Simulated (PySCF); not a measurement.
## Run report: C$_{6}$H$_{10}$, excited-state calculation

- system: C$_{6}$H$_{10}$ (biisopropenyl), SMILES C=C(C)C(=C)C
- method: TDDFT B97-D/aug-cc-pVDZ, vertical, gas phase, core orbitals frozen in the response (PySCF 2.14.0)

The geometry comes from this level: GFN2-xTB. It belongs to a series of runs on one base structure; here: B97-D/aug-cc-pVDZ; 6 states; grid level 4; aux def2-qzvpp-jkfit.

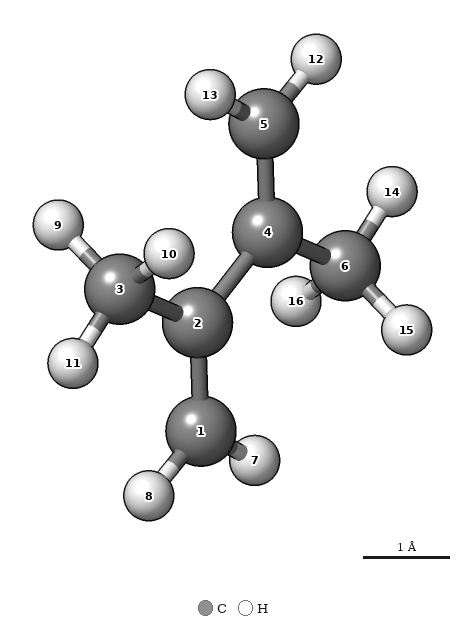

The structure as given in the input (ball-and-stick view, seen at a tilt; atoms are numbered from 1 in the order of the input).

Input:
```
{"job": {"kind": "uv", "xc": "B97-D", "basis": "aug-cc-pVDZ", "nstates": 6, "ntriplets": 0, "tda": false, "grid": 4, "scf": {"aux": "def2-qzvpp-jkfit"}}, "charge": 0, "multiplicity": 1}
C      0.378015     1.790120    -0.147337
C      0.420165     0.477130    -0.368988
C      1.355969    -0.075591    -1.406641
C     -0.421543    -0.475829     0.367805
C     -0.379196    -1.788691     0.145349
C     -1.356922     0.076537     1.405614
H     -0.268762     2.246732     0.579611
H      1.006701     2.467406    -0.701349
H      0.800364    -0.606957    -2.177894
H      2.061236    -0.770594    -0.953456
H      1.917165     0.727898    -1.876900
H     -1.006409    -2.466826     0.699820
H      0.266912    -2.244777    -0.582463
H     -1.917642    -0.726891     1.875919
H     -0.801352     0.607829     2.176554
H     -2.062297     0.771449     0.952946
```

The first line tells a small driver script what to run in PySCF; the rest is the geometry in Å.

Hardware: 1 CPU thread, shared host.

Command:
```bash
OMP_NUM_THREADS=1 python <driver script> task.json out
```

What the program printed:
```
final grid: 328728 points
cycle   1  E = -234.3634136805  dE =  4.193e-01  |g| = 5.745e-01  |ddm| = 3.136e+01
cycle   2  E = -234.2807572062  dE =  8.266e-02  |g| = 7.811e-01  |ddm| = 8.788e+00
cycle   3  E = -234.4592845634  dE = -1.785e-01  |g| = 6.692e-02  |ddm| = 3.678e+00
cycle   4  E = -234.4595960054  dE = -3.114e-04  |g| = 6.051e-02  |ddm| = 3.554e-01
cycle   5  E = -234.4605626489  dE = -9.666e-04  |g| = 5.997e-03  |ddm| = 2.852e-01
cycle   6  E = -234.4605711167  dE = -8.468e-06  |g| = 2.830e-03  |ddm| = 3.678e-02
cycle   7  E = -234.4605732208  dE = -2.104e-06  |g| = 3.702e-04  |ddm| = 1.610e-02
cycle   8  E = -234.4605732589  dE = -3.812e-08  |g| = 6.015e-05  |ddm| = 3.242e-03
cycle   9  E = -234.4605732601  dE = -1.175e-09  |g| = 1.076e-05  |ddm| = 4.682e-04
cycle  10  E = -234.4605732601  dE = -3.200e-11  |g| = 3.465e-06  |ddm| = 9.483e-05
converged SCF energy = -234.4605732601

Static polarisability (au): isotropic 80.271, principal 55.899 79.758 105.157

Singlet excitations
state   eV       nm        f      main configurations
  1   5.1875    239.0   0.39466   H->L 0.87, H->L+5 0.09
  2   5.2156    237.7   0.00001   H->L+1 1.00
  3   5.6603    219.0   0.00004   H->L+2 1.00
  4   5.7386    216.1   0.03230   H->L+3 1.00
  5   5.8315    212.6   0.00000   H-1->L 0.81, H->L+7 0.15
  6   6.2448    198.5   0.00000   H->L+4 1.00
```

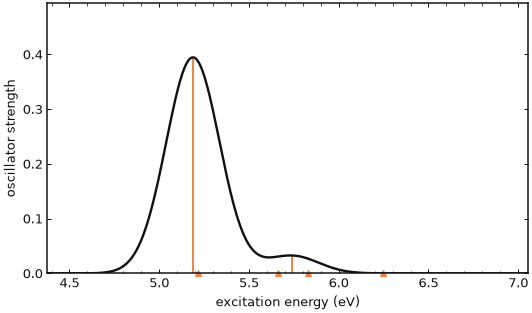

Computed excitations as sticks (degenerate states added up, dark ones marked on the axis), with a Gaussian envelope of 0.35 eV full width at half maximum, scaled to the tallest. Of the 6 states the lowest lies at 5.19 eV (f = 0.395); the strongest line is at 5.19 eV, or 239 nm (f = 0.395).

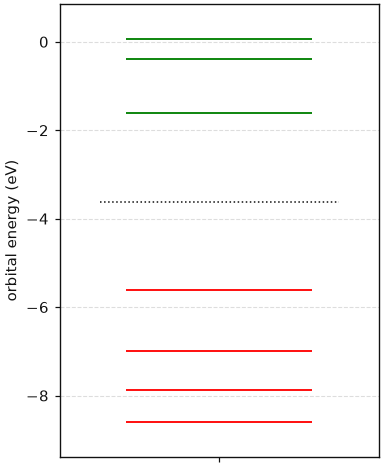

Orbital energies near the frontier; the dotted line parts filled from empty levels, and levels within 0.02 eV of each other stand side by side. Highest filled −5.62 eV, lowest empty −1.61 eV, 4.01 eV apart.

Key numbers:

- outcome: converged
- total energy: −234.460573 hartree
- HOMO: −5.62 eV
- LUMO: −1.61 eV
- dipole moment: 0.00 D
- mean polarisability: 80.27 a.u.
- lowest excitation: 5.19 eV
- wall time: 56 s
- peak memory: 0.65 GiB

Notes:

Settings chosen away from the usual ones: B97-D/aug-cc-pVDZ; 6 states; grid level 4; aux def2-qzvpp-jkfit.

Hardware used: one thread of AMD EPYC 7R43. The machine was shared with other jobs.
